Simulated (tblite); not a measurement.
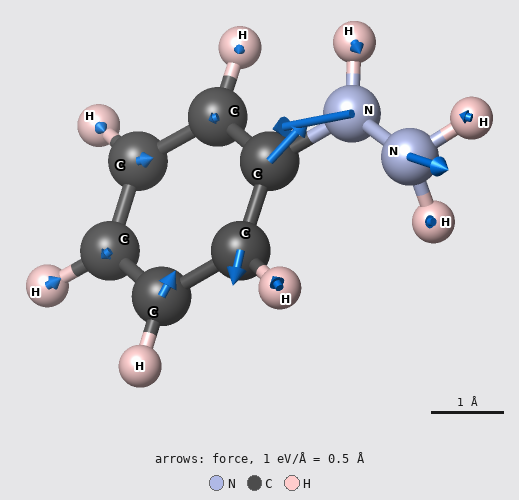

Starting geometry of C₆H₈N₂ with the computed forces as blue arrows. A ball-and-stick model, seen from a free direction.

Method: tblite, GFN2-xTB geometry optimisation, gas phase. 

> Is this structure relaxed? If not, where do the atoms go?

It isn't relaxed: the largest force vector, on an N atom, is 3.11 eV/Å. The final displacements have little in common with the starting forces (cosine between the two patterns 0.03). The atom that moves furthest after the best rigid fit is an H atom (1.66 Å). Largest moves by element: H 1.66 Å, N 0.29 Å, C 0.26 Å. Among the contacts that change: C–N 1.424 → 1.382 Å, C–C 1.401 → 1.382 Å, C–H 1.096 → 1.079 Å, N–N 1.393 → 1.406 Å. Among the angles between lasting bonds that change: N–N–H 120.8° → 111.8°, H–N–H 103.8° → 108.2°. Among other motions, torsion angles change about N–N by about 105°. The energy falls by 0.373 eV in 137 geometry steps.
